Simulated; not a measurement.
# Ba on Rh(111): change of the work function

How does one ordered layer of Ba (fcc site) change the work function of Rh(111), and what dipole does each adsorbate carry?

Main program and level: unnamed code; plane-wave DFT, PBE, built-in PAW.

### Step 1. The structure

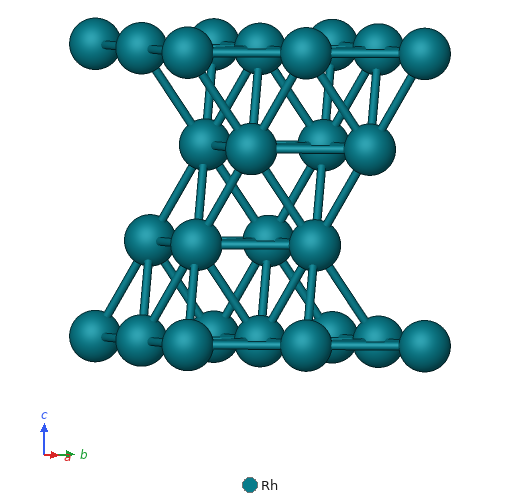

Start, viewed from the side, with the c axis up; rhodium blue. 2×2×1 cells are drawn. Some periodic images of atoms are drawn too.

The cell holds 4 atoms: 4 Rh. Cell: a = 2.687 Å, b = 2.687 Å, c = 24.582 Å, α = 90.0°, β = 90.0°, γ = 60.0°. Vacuum lies along c.

### Step 2. The clean slab

The bare slab comes first, as the zero from which every change is counted. The two lowest layers are held at bulk places and the upper ones relax. The dipole correction removes the false field that a one-sided slab makes across the periodic vacuum, so each face gets a flat vacuum level of its own.

Contents of input.yaml:

```yaml
crystal:
  lattice:
    - [2.6870057685, 0.0, 0.0]
    - [1.3435028843, 2.3270152556, 0.0]
    - [0.0, 0.0, 24.5817930688]
  atoms:
    - { symbol: Rh, position: [0.0, 0.0, 0.3661246344] }
    - { symbol: Rh, position: [0.3333333333, 0.3333333333, 0.4553748781] }
    - { symbol: Rh, position: [0.6666666667, 0.6666666667, 0.5446251219] }
    - { symbol: Rh, position: [0.0, 0.0, 0.6338753656] }
kpoints:
  mp_grid: { grid: [12, 12, 1] }
hamiltonian:
  xc: pbe
scf:
  occupations: { method: fermi_dirac, width: 0.1 }
  convergence: { dr2_threshold: 1.0e-08 }
efield:
  axis: 3
  dipole_correction: true
  ramp_position: 0.97
  ramp_width: 0.06
relax:
  f_tol: 0.02
  max_steps: 60
  constraints: [{ sites: [0, 1] }]
output:
  write_potential: true
  write_density: true
  volumetric_format: npy
```

Launch:

```sh
dft run input.yaml --threads 4 --pin off --max-ram 6144MiB --backend cpu --events-out ev --progress --plain --runs-dir out
```

Numbers of over 12 decimals in the logs are rounded to 6 here.

What it wrote:

```text
Engine: dft, aarch64-unknown-linux-gnu
Pseudopotentials: kind: paw
Pseudopotential: Rh, paw, valence charge 17, recommended cutoff 420 eV (normal), Rh.paw
Functional definition: PBE
  parameter kappa = 0.804
  parameter beta = 0.066725
  exchange = pbe_x(kappa = kappa, mu = beta*pi^2/3)
  correlation = pbe_c(beta = beta)
Crystal: 4 atoms, lattice volume = 153.703 Å³
Basis set: ecut = 420 eV, 3065 PW (Γ), exchange–correlation on 36×36×360 points (8 copies of the dense FFT grid, shifted against one another)
Bands: 41, of which v1, the nominal top of the filled ones, is band 34 counted from 1 (33 counted from 0)
Symmetry: 6 space group operations
k-points: 19 of 144 (time reversal used)
Non-local potential: Rh, projectors of the file, l = 0: 3, l = 1: 2, l = 2: 2, l = 3: 1
PAW form: soft (Blöchl's): semilocal exchange-correlation on the pseudo side does not see the compensation charge
PAW one-centre angular grid: Rh, 590 points (default); XC on 64 Gauss nodes
Initial density: superposition of atomic densities (neutral atoms: chi_scale 0, normalization atom), corrected by the library's trained network
Initial wavefunctions: pseudopotential atomic-orbital guess
Functional: x = pbe(κ = 0.804, μ = 0.219515), c = pbe(β = 0.066725)
SCF iter   1: F=—  HF=-25610.048058 eV  |F-HF|=—  |Δ(HF+E_count)|=         —  Δρ=3.00e-3  dr2=7.23e-3  ethr=1.77e-3  p=-0.000 e·Å  D=-1.92e-14 V/Å  ΔV_dip=0.00 eV  dr2_dipole=1.99e-7  V_vac-E_F(+/−)=4.98/4.98 eV  ⟨swp⟩=8.3  Hψ=3723  notcnv=0  defer=3
efield: sawtooth ramp at fractional position 0.9700 (set: `efield.ramp_position`, or a place that a band, a saddle search or an elastic batch's reference lends), width 0.0600; the density the first Hamiltonian is built on has a dipole p = -0.000 e·Å; the dipole correction subtracts the counter field D = -1.92e-14 V/Å, which shifts the + side's vacuum level by +0.00 eV against the − side's; the planar-averaged density in the ramp window peaks in size at 3.7e-6 e/Å³
preconditioner: auto → LDOS  [metal: Δε(μ)=0.005 eV  Ē_g=5.586 eV  σ=0.100 eV  W_gap=0.01  n_scr=18 (ndim 8)  ℏωp=18.0 eV  f_vac=0.588  D(μ)=6.30/eV (n_scr^D=38)  β→1.0]
SCF iter   2: F=—  HF=-25610.050255 eV  |F-HF|=—  |Δ(HF+E_count)|=   2.20e-3  Δρ=1.42e-3  dr2=2.83e-3  ethr=1.06e-5  p=0.000 e·Å  D=2.16e-5 V/Å  ΔV_dip=-0.00 eV  dr2_dipole=2.84e-7  V_vac-E_F(+/−)=5.18/5.18 eV  ⟨swp⟩=3.2  Hψ=1977  notcnv=0  defer=5
SCF iter   3: F=—  HF=-25610.049790 eV  |F-HF|=—  |Δ(HF+E_count)|=   4.66e-4  Δρ=6.39e-4  dr2=1.01e-3  ethr=4.16e-6  p=0.000 e·Å  D=7.89e-6 V/Å  ΔV_dip=-0.00 eV  dr2_dipole=2.56e-8  V_vac-E_F(+/−)=5.16/5.16 eV  ⟨swp⟩=3.1  Hψ=1662  notcnv=0  defer=5
SCF iter   4: F=—  HF=-25610.049607 eV  |F-HF|=—  |Δ(HF+E_count)|=   1.82e-4  Δρ=2.42e-4  dr2=8.22e-5  ethr=1.49e-6  p=0.000 e·Å  D=4.71e-6 V/Å  ΔV_dip=-0.00 eV  dr2_dipole=6.13e-10  V_vac-E_F(+/−)=5.17/5.17 eV  ⟨swp⟩=2.0  Hψ=1119  notcnv=0  defer=5
SCF iter   5: F=—  HF=-25610.049591 eV  |F-HF|=—  |Δ(HF+E_count)|=   1.68e-5  Δρ=6.97e-5  dr2=8.06e-6  ethr=1.21e-7  p=0.000 e·Å  D=3.22e-6 V/Å  ΔV_dip=-0.00 eV  dr2_dipole=2.45e-10  V_vac-E_F(+/−)=5.17/5.17 eV  ⟨swp⟩=2.5  Hψ=1423  notcnv=0  defer=5
SCF iter   6: F=—  HF=-25610.049590 eV  |F-HF|=—  |Δ(HF+E_count)|=   6.64e-7  Δρ=1.34e-5  dr2=5.18e-7  ethr=1.18e-8  p=0.000 e·Å  D=1.21e-6 V/Å  ΔV_dip=-0.00 eV  dr2_dipole=9.29e-12  V_vac-E_F(+/−)=5.17/5.17 eV  ⟨swp⟩=2.1  Hψ=1270  notcnv=0  defer=5
SCF iter   7: F=—  HF=-25610.049590 eV  |F-HF|=—  |Δ(HF+E_count)|=   2.79e-7  Δρ=5.14e-6  dr2=1.23e-7  ethr=7.62e-10  p=0.000 e·Å  D=5.79e-7 V/Å  ΔV_dip=-0.00 eV  dr2_dipole=1.73e-12  V_vac-E_F(+/−)=5.17/5.17 eV  ⟨swp⟩=3.3  Hψ=1732  notcnv=0  defer=5
SCF iter   8: F=—  HF=-25610.049590 eV  |F-HF|=—  |Δ(HF+E_count)|=   5.12e-8  Δρ=1.84e-6  dr2=1.43e-8  ethr=1.82e-10  p=0.000 e·Å  D=2.16e-7 V/Å  ΔV_dip=-0.00 eV  dr2_dipole=2.19e-13  V_vac-E_F(+/−)=5.17/5.17 eV  ⟨swp⟩=2.2  Hψ=975  notcnv=0  defer=5
SCF iter   9: F=-25610.049590 eV  HF=-25610.049590 eV  |F-HF|=2.91e-9  |Δ(HF+E_count)|=   5.47e-9  Δρ=5.56e-7  dr2=7.73e-10  ethr=1.47e-11  p=0.000 e·Å  D=8.59e-8 V/Å  ΔV_dip=-0.00 eV  dr2_dipole=7.15e-13  V_vac-E_F(+/−)=5.17/5.17 eV  ⟨swp⟩=9.8  Hψ=5462  notcnv=0
SCF 1 converged in 9 iterations: F = -25610.049590 eV  dr2 = 7.73e-10
  greatest PAW one-centre occupation: 1.000 electrons in one spin orbital (limit 2), on the Rh atom at site 2 (counted from 0), in its partial waves of l = 0
relax step   1: F+E_penalty+E_count = -25610.04959025 eV  Δ(F+E_penalty+E_count) = +0.000e0 eV  max|allowed force component| = 3.499e-2 eV/Å  Δτ_max = 0.0000 Å  (9 SCF iters, accepted)
Initial density: handed on by an earlier stage of this run
Initial wavefunctions: those handed on with the density
iter 1 solved again at ethr=2.02e-5 eV; its pass at ethr=3.10e-3 eV (dr2=1.37e-2 eV) is discarded
SCF iter   1: F=—  HF=-25610.049956 eV  |F-HF|=—  |Δ(HF+E_count)|=         —  Δρ=1.41e-3  dr2=1.32e-2  ethr=2.02e-5  p=-0.000 e·Å  D=-1.72e-8 V/Å  ΔV_dip=0.00 eV  dr2_dipole=4.55e-3  V_vac-E_F(+/−)=5.17/5.17 eV  ⟨swp⟩=1.3  Hψ=2099  notcnv=0  defer=5
efield: sawtooth ramp at fractional position 0.9700 (set: `efield.ramp_position`, or a place that a band, a saddle search or an elastic batch's reference lends), width 0.0600; the density the first Hamiltonian is built on has a dipole p = -0.000 e·Å; the dipole correction subtracts the counter field D = -1.72e-8 V/Å, which shifts the + side's vacuum level by +0.00 eV against the − side's; the planar-averaged density in the ramp window peaks in size at 1.1e-6 e/Å³
preconditioner: auto → LDOS  [metal: Δε(μ)=0.011 eV  Ē_g=5.583 eV  σ=0.100 eV  W_gap=0.03  n_scr=18 (ndim 8)  ℏωp=18.0 eV  f_vac=0.589  D(μ)=6.28/eV (n_scr^D=38)  β→1.0]
SCF iter   2: F=—  HF=-25610.049812 eV  |F-HF|=—  |Δ(HF+E_count)|=   1.45e-4  Δρ=5.73e-4  dr2=4.48e-4  ethr=1.95e-5  p=-0.000 e·Å  D=-7.30e-5 V/Å  ΔV_dip=0.00 eV  dr2_dipole=6.02e-5  V_vac-E_F(+/−)=5.17/5.17 eV  ⟨swp⟩=1.3  Hψ=785  notcnv=0  defer=5
SCF iter   3: F=—  HF=-25610.049720 eV  |F-HF|=—  |Δ(HF+E_count)|=   9.20e-5  Δρ=3.44e-4  dr2=2.78e-4  ethr=6.58e-7  p=0.000 e·Å  D=3.36e-4 V/Å  ΔV_dip=-0.01 eV  dr2_dipole=5.68e-5  V_vac-E_F(+/−)=5.16/5.17 eV  ⟨swp⟩=3.8  Hψ=1937  notcnv=0  defer=5
SCF iter   4: F=—  HF=-25610.049680 eV  |F-HF|=—  |Δ(HF+E_count)|=   4.00e-5  Δρ=4.06e-5  dr2=4.97e-6  ethr=4.09e-7  p=0.000 e·Å  D=1.14e-4 V/Å  ΔV_dip=-0.00 eV  dr2_dipole=1.06e-8  V_vac-E_F(+/−)=5.17/5.17 eV  ⟨swp⟩=2.0  Hψ=1120  notcnv=0  defer=5
SCF iter   5: F=—  HF=-25610.049673 eV  |F-HF|=—  |Δ(HF+E_count)|=   6.23e-6  Δρ=1.60e-5  dr2=7.23e-7  ethr=7.30e-9  p=0.000 e·Å  D=1.16e-4 V/Å  ΔV_dip=-0.00 eV  dr2_dipole=1.40e-8  V_vac-E_F(+/−)=5.17/5.17 eV  ⟨swp⟩=3.6  Hψ=1778  notcnv=0  defer=5
SCF iter   6: F=—  HF=-25610.049674 eV  |F-HF|=—  |Δ(HF+E_count)|=   4.90e-7  Δρ=5.88e-6  dr2=1.11e-7  ethr=1.06e-9  p=0.000 e·Å  D=1.19e-4 V/Å  ΔV_dip=-0.00 eV  dr2_dipole=8.70e-9  V_vac-E_F(+/−)=5.17/5.17 eV  ⟨swp⟩=2.1  Hψ=1053  notcnv=0  defer=5
SCF iter   7: F=-25610.049674 eV  HF=-25610.049674 eV  |F-HF|=3.74e-8  |Δ(HF+E_count)|=   1.26e-7  Δρ=1.67e-6  dr2=5.94e-9  ethr=1.47e-11  p=0.000 e·Å  D=1.18e-4 V/Å  ΔV_dip=-0.00 eV  dr2_dipole=2.05e-11  V_vac-E_F(+/−)=5.17/5.17 eV  ⟨swp⟩=8.8  Hψ=6148  notcnv=0
SCF 2 converged in 7 iterations: F = -25610.049674 eV  dr2 = 5.94e-9
relax step   2: F+E_penalty+E_count = -25610.04967410 eV  Δ(F+E_penalty+E_count) = -8.384e-5 eV  max|allowed force component| = 2.244e-2 eV/Å  Δτ_max = 0.0127 Å  (7 SCF iters, accepted)
SCF iter   1: F=—  HF=-25610.049763 eV  |F-HF|=—  |Δ(HF+E_count)|=         —  Δρ=5.17e-4  dr2=1.81e-3  ethr=2.64e-5  p=0.000 e·Å  D=1.18e-4 V/Å  ΔV_dip=-0.00 eV  dr2_dipole=6.21e-4  V_vac-E_F(+/−)=5.17/5.17 eV  ⟨swp⟩=2.1  Hψ=1238  notcnv=0  defer=5
efield: sawtooth ramp at fractional position 0.9700 (set: `efield.ramp_position`, or a place that a band, a saddle search or an elastic batch's reference lends), width 0.0600; the density the first Hamiltonian is built on has a dipole p = 0.000 e·Å; the dipole correction subtracts the counter field D = 1.18e-4 V/Å, which shifts the + side's vacuum level by -0.00 eV against the − side's; the planar-averaged density in the ramp window peaks in size at 9.0e-7 e/Å³
preconditioner: auto → LDOS  [metal: Δε(μ)=0.011 eV  Ē_g=5.578 eV  σ=0.100 eV  W_gap=0.03  n_scr=18 (ndim 8)  ℏωp=18.0 eV  f_vac=0.589  D(μ)=6.28/eV (n_scr^D=38)  β→1.0]
SCF iter   2: F=—  HF=-25610.049743 eV  |F-HF|=—  |Δ(HF+E_count)|=   2.08e-5  Δρ=1.96e-4  dr2=5.12e-5  ethr=2.66e-6  p=0.000 e·Å  D=1.57e-4 V/Å  ΔV_dip=-0.00 eV  dr2_dipole=7.88e-6  V_vac-E_F(+/−)=5.17/5.17 eV  ⟨swp⟩=1.2  Hψ=936  notcnv=0  defer=5
SCF iter   3: F=—  HF=-25610.049729 eV  |F-HF|=—  |Δ(HF+E_count)|=   1.37e-5  Δρ=1.13e-4  dr2=3.33e-5  ethr=7.53e-8  p=0.000 e·Å  D=2.72e-6 V/Å  ΔV_dip=-0.00 eV  dr2_dipole=7.51e-6  V_vac-E_F(+/−)=5.17/5.17 eV  ⟨swp⟩=3.4  Hψ=1737  notcnv=0  defer=5
SCF iter   4: F=—  HF=-25610.049724 eV  |F-HF|=—  |Δ(HF+E_count)|=   4.52e-6  Δρ=1.39e-5  dr2=6.45e-7  ethr=4.89e-8  p=0.000 e·Å  D=7.60e-5 V/Å  ΔV_dip=-0.00 eV  dr2_dipole=1.24e-8  V_vac-E_F(+/−)=5.17/5.17 eV  ⟨swp⟩=2.0  Hψ=1111  notcnv=0  defer=5
SCF iter   5: F=—  HF=-25610.049722 eV  |F-HF|=—  |Δ(HF+E_count)|=   2.95e-6  Δρ=5.64e-6  dr2=9.33e-8  ethr=9.48e-10  p=0.000 e·Å  D=7.48e-5 V/Å  ΔV_dip=-0.00 eV  dr2_dipole=3.73e-9  V_vac-E_F(+/−)=5.17/5.17 eV  ⟨swp⟩=3.6  Hψ=1645  notcnv=0  defer=5
SCF iter   6: F=—  HF=-25610.049722 eV  |F-HF|=—  |Δ(HF+E_count)|=   1.30e-7  Δρ=1.95e-6  dr2=1.17e-8  ethr=1.37e-10  p=0.000 e·Å  D=7.30e-5 V/Å  ΔV_dip=-0.00 eV  dr2_dipole=7.61e-10  V_vac-E_F(+/−)=5.17/5.17 eV  ⟨swp⟩=2.2  Hψ=1093  notcnv=0  defer=5
SCF iter   7: F=-25610.049722 eV  HF=-25610.049722 eV  |F-HF|=9.63e-9  |Δ(HF+E_count)|=   1.96e-8  Δρ=6.17e-7  dr2=1.05e-9  ethr=1.47e-11  p=0.000 e·Å  D=7.30e-5 V/Å  ΔV_dip=-0.00 eV  dr2_dipole=6.42e-13  V_vac-E_F(+/−)=5.17/5.17 eV  ⟨swp⟩=9.8  Hψ=5444  notcnv=0
SCF 3 converged in 7 iterations: F = -25610.049722 eV  dr2 = 1.05e-9
relax step   3: F+E_penalty+E_count = -25610.04972167 eV  Δ(F+E_penalty+E_count) = -4.757e-5 eV  max|allowed force component| = 3.975e-4 eV/Å  Δτ_max = 0.0047 Å  (7 SCF iters, accepted)
NSCF: frozen V_eff on 19 k-points
the band table was solved once a step of the walk had ended and its energy, with any forces and stress, was formed, with the checks that follow a solve (3909 applications of the Hamiltonian). They found nothing against the state; the energy, forces and stress were not computed again (output.eigenvalues in the input reference)
WARN: The output density's exchange-correlation potential varies sharply where the density is thin. Do not read a vacuum level from v_tot or v_xc, or from such a field of the output density. On a cell that repeats whose density bears no net charge and no dipole along the vacuum's axis use v_es (v_loc + v_h of the components); under efield.dipole_correction with no amplitude use v_es + v_field, which holds any externa [...]
SCF converged after 7 iterations
Free energy (F): -25610.049722 eV
Harris-Foulkes:  -25610.049722 eV  (|F-HF|=9.63e-9)
Internal energy: -25609.837670 eV  (E = F + TS)
E sigma→0 (E₀):  -25609.943696 eV
Entropy (-TS):   -0.212052 eV (-53.013 meV/atom)
Fermi energy:    4.706112 eV
Dipole field:    D = 0.000072 V/Å  (p = 0.000061 e·Å, saw-weighted, corrected)
Work function:   Φ+ = 5.1674 eV   Φ− = 5.1692 eV
Levels:          The Fermi level and band energies are counted from a zero that moves with the ramp; work functions are not
--- Per-component energies (eV) ---
  E_band       = -1526.571688
  E_kinetic    = 2290.090185
  E_local      = -122491.003598  (includes V_loc(G=0)·N_el)
  E_nonlocal   = 1421.302643
  E_hartree    = 59724.727791
  E_xc         = -884.908045
  E_vxc        = -1110.509521  (∫ρ·V_xc dr)
  E_paw        = -14348.611587  (= ΣΔE_a)
  E_vpaw       = -1085.912723  (= ΣTr[D̂ρ^β])
  E_aug_tail   = 0.003404  (compensation charges beyond the density's cutoff)
  E_efield     = 0.000000  (sawtooth field / dipole correction)
  E_vefield    = 0.000014  (∫n·V_field dr)
  E_ewald      = 48678.561538
  E_smearing   = -0.212052  (= −TS)
  E_closure    = -0.000000  (closes the sum)
  Σ components = -25610.049722   (vs F -25610.049722, Δ=0.00e0)
--- Forces (eV/Å), atoms counted from 1 ---
  atom   1  Rh    -0.00000000     0.00000000     0.03097946
  atom   2  Rh    -0.00000000    -0.00000000    -0.03084720
  atom   3  Rh    -0.00000000     0.00000000    -0.00039750
  atom   4  Rh     0.00000000    -0.00000000     0.00027289
  max |Σ_I F_I| component: 7.64e-6 eV/Å
--- Band table (eV; the first three rows and the last of 19) ---
  k-point 0: bands = [... 30 lower, 2.7526, 3.6994, 3.6994, 3.9980, 3.9980, 4.7099, 4.7099, 4.8205, ... 3 higher]
  k-point 1: bands = [... 30 lower, 2.5536, 3.5756, 3.5774, 3.8488, 4.0260, 4.1381, 4.5315, 4.7073, ... 3 higher]
  k-point 2: bands = [... 30 lower, 2.9651, 3.0842, 3.3252, 3.5013, 3.8110, 4.0323, 4.6964, 5.0882, ... 3 higher]
  k-point 18: bands = [... 30 lower, 3.6443, 3.6486, 4.5244, 4.8653, 4.9521, 4.9529, 11.6585, 11.8523, ... 3 higher]
--- Relaxed structure (3 steps of the walk, 3 accepted, 0 SCFs on fresh bases) ---
  F+E_penalty+E_count = -25610.04972167 eV   max|allowed force component| = 3.975e-4 eV/Å
  atoms:
    - { symbol: Rh, position: [0.0, 0.0, 0.3661246344] }
    - { symbol: Rh, position: [0.333333, 0.333333, 0.455375] }
    - { symbol: Rh, position: [0.666667, 0.666667, 0.544472] }
    - { symbol: Rh, position: [0, 0, 0.633551] }
```

It took 9.5 s on 4 threads of Arm Neoverse V1, shared host; peak memory 0.46 GiB; 36 s of CPU time.

Relaxation path:

```csv
step,energy less that of the first step (eV),largest force component (eV/Å)
1,0.0000,0.0350
2,-0.0001,0.0224
3,-0.0001,0.0004
```

Forces are held to the 6 operations that the run works with; a distortion that breaks them can't arise in this run.

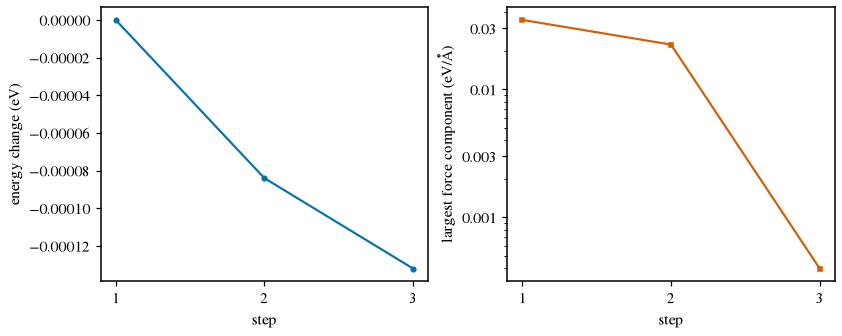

Energy and largest force along the relaxation.

Final coordinates:

```xyz
4
Lattice="2.6870 0.0000 0.0000 1.3435 2.3270 0.0000 0.0000 0.0000 24.5818" Properties=species:S:1:pos:R:3
Rh    0.0000    0.0000    9.0000
Rh    1.3435    0.7757   11.1939
Rh    2.6870    1.5513   13.3841
Rh    0.0000    0.0000   15.5738
```

This step gave:

```
energy at zero smearing   : -25609.9437 eV
work function, upper face : 5.167 eV
dipole along the normal   : 6.10e-5 e·Å
```

Running mean over 2.194 Å of the planar mean; the ramp of the sawtooth is left out. Table of electron's electrostatic potential energy less the Fermi level by z:

```csv
z (Å),electron's electrostatic potential energy less the Fermi level (eV)
4,5.17
5,5.16
6,5.10
7,4.16
8,-5.57
9,-12.7
10,-13.1
11,-13.2
12,-13.3
13,-13.3
14,-13.2
15,-13.0
16,-11.5
17,0.143
18,4.85
19,5.14
20,5.17
21,5.17
```

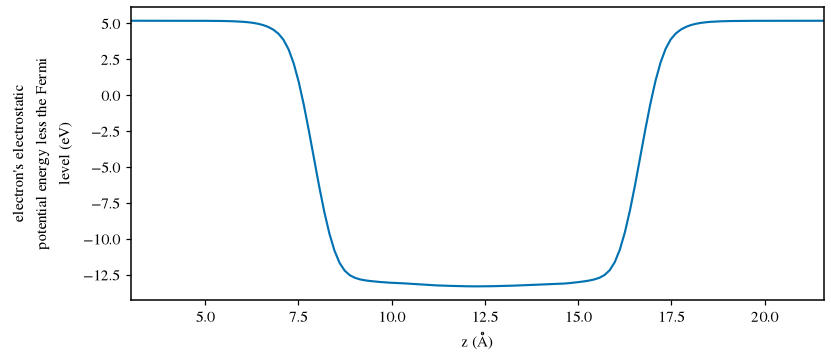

Electron's electrostatic potential energy less the Fermi level against z.

The relaxation took 3 steps and lowered the energy by 1.3e-4 eV; the largest force on the free atoms ends at 4.0e-4 eV/Å.

The work function of the upper face is 5.17 eV.

(Part 1 of 3 ends here.)

[Logs are printed without paths, hosts, clocks, repeated set-up lines and the standing remarks that a program may print on its own settings, such as how far it seeks lower states.]

[Hosts, paths, dates, database ids (printed as entryN), source tags and the programs' standing remarks are cut or masked in the printed files.]

[Maps of the electrostatic potential energy from the program leave out the sawtooth potential of an applied field or a dipole correction, so their vacuum need not be flat; planar profiles and work functions include it.]
